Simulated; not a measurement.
```xyz
7
charge 0, multiplicity 1
N    -0.1864    0.9494   -0.0726
B    -0.2166   -0.4220   -0.2890
S     0.7982   -1.6512    0.5649
Br   -1.4405   -1.1252   -1.6150
H    -0.7797    1.5798   -0.5838
H     0.4184    1.3937    0.5957
H     1.4677   -0.7926    1.3541
```

What structure does this define?

The molecule is BBrH3NS. Its SMILES string is `NB(S)Br`. It has no ring. The point group is Cs. All atoms lie on one plane. Coordination: 1 N trigonal planar; 1 B trigonal planar; 1 S bent.

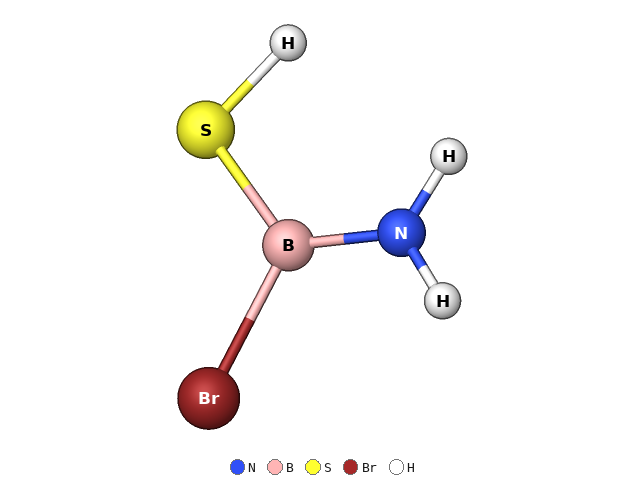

The picture comes from a calculation with the program.

The B3LYP-D4/def2-TZVPP run behind this (7 atoms in its input) took 1.1 s on 4 threads (processor not recorded). The program was a development build.
